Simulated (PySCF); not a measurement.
# C7H10OSi (SMILES C#C[SiH2]O/C=C/CC=C): what the fields show

Input file:

```
{"job": {"kind": "nmr", "xc": "PBE0", "basis": "pcSseg-1"}, "charge": 0, "multiplicity": 1}
C      3.837425    -0.498647     0.685106
C      3.197383    -0.389125    -0.344034
Si     2.245829    -0.231978    -1.902501
O      0.955861    -1.301026    -1.927427
C     -0.124238    -1.307249    -1.115407
C     -0.342621    -0.504954    -0.068008
C     -1.584989    -0.561910     0.770592
C     -2.394383     0.699067     0.675784
C     -2.681005     1.508361     1.695800
H      4.401204    -0.592342     1.596810
H      1.754355     1.168930    -2.028872
H      3.096226    -0.623323    -3.052556
H     -0.847145    -2.078477    -1.405895
H      0.400920     0.253548     0.205291
H     -1.323837    -0.746428     1.827203
H     -2.201275    -1.418121     0.443003
H     -2.746542     0.957929    -0.330938
H     -2.338502     1.287687     2.712533
H     -3.270255     2.418550     1.556398
```

Launched as:

```sh
OMP_NUM_THREADS=1 python probes_run.py task.json out
```

Geometry: PBE0-D3(BJ)/def2-SVP.

Level of theory: PBE0/pcSseg-1, SCF density, gas phase, non-relativistic in PySCF 2.14.0.

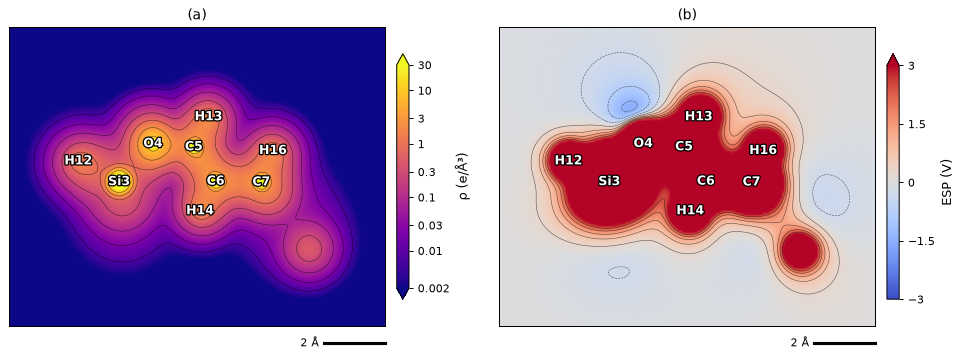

Figure 1. (a) electron density; (b) molecular electrostatic potential on the plane of atoms O4, C5 and C6.

Q: Interpret the plot.

A: The section cuts through Si, O, C and H sites.
C–O (1.35 Å): ρ at the midpoint is about 2.3 e/Å³, with its minimum of 1.9 e/Å³ about 0.5 Å from C.
Si–O (1.68 Å): ρ at the midpoint is about 1 e/Å³.
C–H (1.10 Å): ρ at the midpoint is about 2 e/Å³.
C–C (1.34 Å): ρ is about 2.3 e/Å³ halfway.
Si–H (1.48 Å): ρ at the midpoint is about 0.82 e/Å³.
In this plane, outside the dense part of the molecule, the potential is most negative (−1.5 V) near O4.

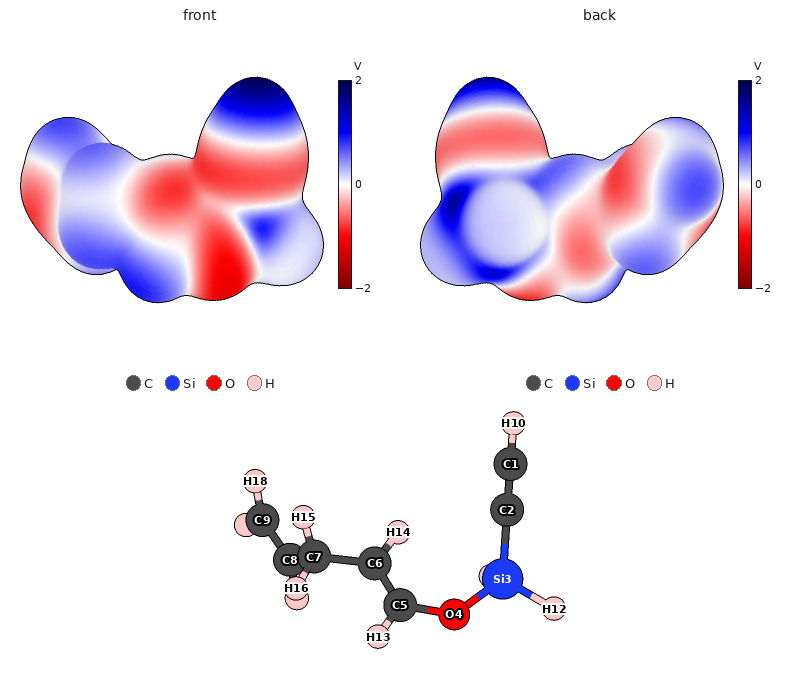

Figure 2. The molecular electrostatic potential painted on the density surface at 0.002 e/bohr³, seen from the front and from behind; the colour scale runs from red (negative) to blue (positive). The bare structure is drawn below in the same view.

Q: Describe the electrostatic potential map.

A: The most negative region (about −1.1 V) lies over O4, the most positive (about +1.8 V) over H10. O4 is a likely acceptor of a hydrogen bond.

Q: How polar is the molecule by this calculation?

A: Its dipole moment is 1.02 D.

The PBE0/pcSseg-1 NMR shielding run behind this (19 atoms in its input) needed 99 s on one thread of Intel Xeon at 2.7 GHz, with a peak memory of 0.98 GiB. The host was shared with other jobs.
